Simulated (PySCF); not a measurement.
## Run report: Cu, atomic calculation

System: Cu, configuration 1s2 2s2 2p6 3s2 3p6 3d9 4s2, multiplicity 2.
Method: unrestricted r2SCAN, def2-QZVPPD, non-relativistic, point nucleus (PySCF).

## Results in brief

| quantity | value |
| --- | --- |
| outcome | converged |
| total energy | −1640.4384 hartree |
| kinetic energy | 1637.8532 hartree |
| ⟨S²⟩ | 0.752 |
| ⟨L²⟩ | 6.01 |
| SCF iterations | 7 |
| hardware | 1 CPU thread, shared host |
| CPU time | 7.4 s (integrals apart) |

## Remarks

The driver held the occupations shell by shell, and empty d levels lie below the filled 4s. The script shown fixes the counts by irreducible representation only, so by itself it can fall to another configuration. This is not the ground configuration of the species.

## The input
```python
from pyscf import gto, scf, dft, mp, cc
import basis_set_exchange as bse
mol = gto.M(atom="Cu 0 0 0", charge=0, spin=1, symmetry="D2h",
            basis=gto.basis.parse(bse.get_basis("def2-QZVPPD", elements=["Cu"], fmt="nwchem")))
mf = dft.UKS(mol, xc="R2SCAN")
mf.irrep_nelec = {'Ag': (6, 5), 'B1g': (1, 1), 'B2g': (1, 1), 'B3g': (1, 1), 'B1u': (2, 2), 'B2u': (2, 2), 'B3u': (2, 2)}
mf.kernel()
```

The script is an equivalent of what the driver set up; the driver started from orbitals of its own, so the log can be shorter than this script's would be, and it computed the properties (radii, ⟨L²⟩, response) afterwards. It held the occupations shell by shell, which the script's counts by irreducible representation don't always enforce.

## Output (extracts)
```
damping factor = 0
level_shift factor = 0
DIIS = <class 'pyscf.scf.diis.CDIIS'>
diis_start_cycle = 1
diis_space = 10
diis_damp = 0
SCF conv_tol = 1e-09
SCF conv_tol_grad = None
number electrons alpha = 15  beta = 14
XC functionals = R2SCAN
    J. W. Furness, A. D. Kaplan, J. Ning, J. P. Perdew, and J. Sun.,  J. Phys. Chem. Lett. 11, 8208-8215 (2020)
    J. W. Furness, A. D. Kaplan, J. Ning, J. P. Perdew, and J. Sun.,  J. Phys. Chem. Lett. 11, 9248-9248 (2020)
    J. W. Furness, A. D. Kaplan, J. Ning, J. P. Perdew, and J. Sun.,  J. Phys. Chem. Lett. 11, 8208-8215 (2020)
    J. W. Furness, A. D. Kaplan, J. Ning, J. P. Perdew, and J. Sun.,  J. Phys. Chem. Lett. 11, 9248-9248 (2020)
cycle= 1 E= -1640.42849993167  delta_E= -0.0138  |g|= 0.245  |ddm|= 0.271
cycle= 2 E= -1640.39921379226  delta_E= 0.0293  |g|= 0.497  |ddm|= 0.282
cycle= 3 E= -1640.43841383279  delta_E= -0.0392  |g|= 0.00734  |ddm|= 0.164
cycle= 4 E= -1640.43842774852  delta_E= -1.39e-05  |g|= 0.00281  |ddm|= 0.00807
cycle= 5 E= -1640.4384291964  delta_E= -1.45e-06  |g|= 0.000153  |ddm|= 0.00159
cycle= 6 E= -1640.4384292053  delta_E= -8.9e-09  |g|= 1.36e-05  |ddm|= 0.000455
cycle= 7 E= -1640.43842920576  delta_E= -4.53e-10  |g|= 2.14e-06  |ddm|= 0.000158
converged SCF energy = -1640.43842920576  <S^2> = 0.75152745  2S+1 = 2.0015269
```

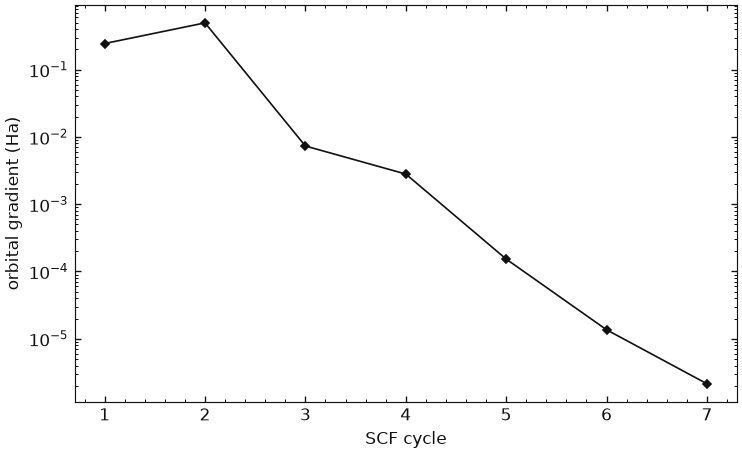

Figure 1. Convergence: orbital gradient against the SCF cycle. The residual comes down, with one marked jump up, by a factor of about 2, at step 2. It goes from 0.24 to 2.1×10⁻⁶ in 7 steps.

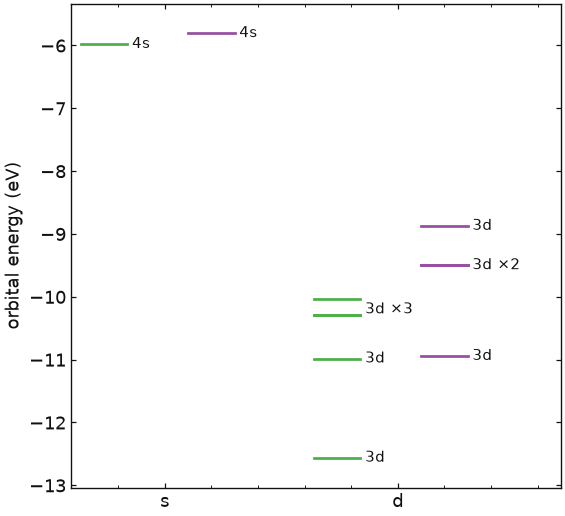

Figure 2. Orbital energies of the mean field, from the top down to −12.6 eV, by angular momentum, α spin at the left of each column and β at the right; ×n counts the orbitals under one label. Empty levels that the record names by l alone aren't drawn. The highest filled orbital is 4s β at −5.81 eV, the lowest empty one d β at −7.88 eV.
